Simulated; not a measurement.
**CH$_{3}$ClSi$_{2}$: density, localisation and related maps**

```xyz
7

C     0.6631   -0.4439   -0.2005
Cl   -1.4787   -0.1322    2.4115
Si   -0.0691   -1.1834    1.2667
Si   -0.2606   -1.4992   -1.2853
H     0.6929   -2.0422    2.2197
H     1.3783    0.3732   -0.3535
H    -0.8895   -2.2208    0.3721
```

Geometry: BLYP-D3(BJ)/def2-SVP.

Theory: isolated molecule in a Gaussian basis; Kohn-Sham density functional theory, functional PBE0.

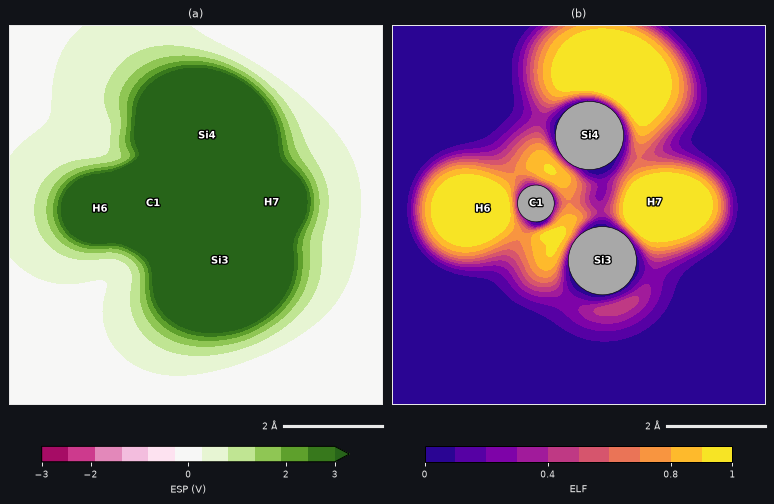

Figure 1. (a) electrostatic potential; (b) electron localisation function on the plane of atoms Si4, C1 and H6. Grey discs cover the atomic cores in the ELF map.

What do the fields say about this system?

Answer.
- The section cuts through C, Si and H sites.
- C–Si (1.77 Å): the ELF peaks at about 0.90 between the atoms; localised, covalent bonding.
- C–H (1.10 Å): the ELF climbs to about 1 towards the hydrogen, as it does in any bond to H: a covalent bond by its length.
- The ELF also peaks beside Si4, away from the bonds: lone-pair regions.
- The potential has no marked negative region in this plane.

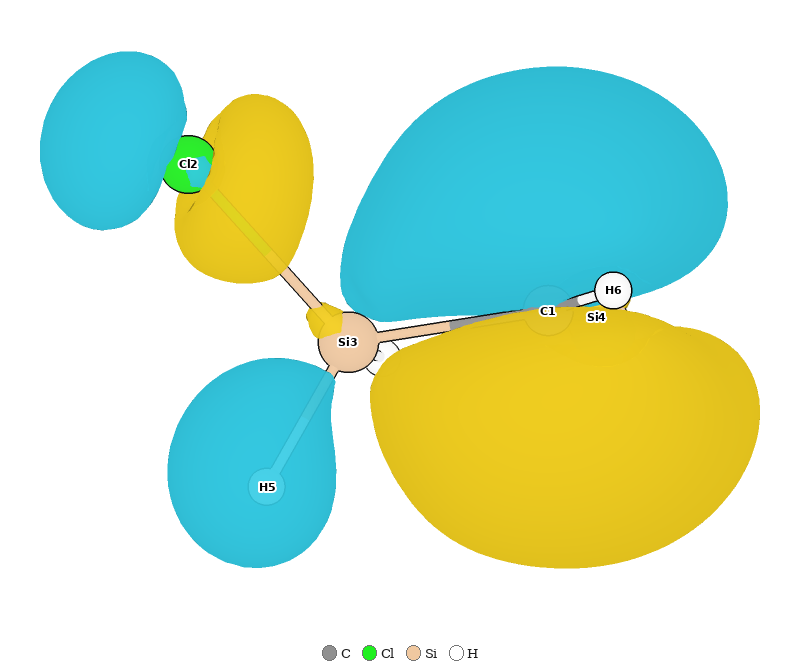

Figure 2. The HOMO at ±0.06 Å⁻³ᐟ² (yellow and cyan are the two phases), seen from one side.

Where does this orbital lie, and at what energy?

Answer. By Hirshfeld shares it lies mainly on C1 (about 45 %), Si4 (about 30 %) and Si3 (about 15 %); π-bonding across C1–Si4. Its energy is −7.26 eV.

Cost: the run behind this (7 atoms in its input) needed 6 s on 2 threads of Arm Neoverse V2. The command was `dft run input.yaml --threads 2 --pin off --max-ram 4350MiB --events-out events.jsonl --progress --plain --runs-dir runs`. The host was shared, so the time is rough. The program was a development build.
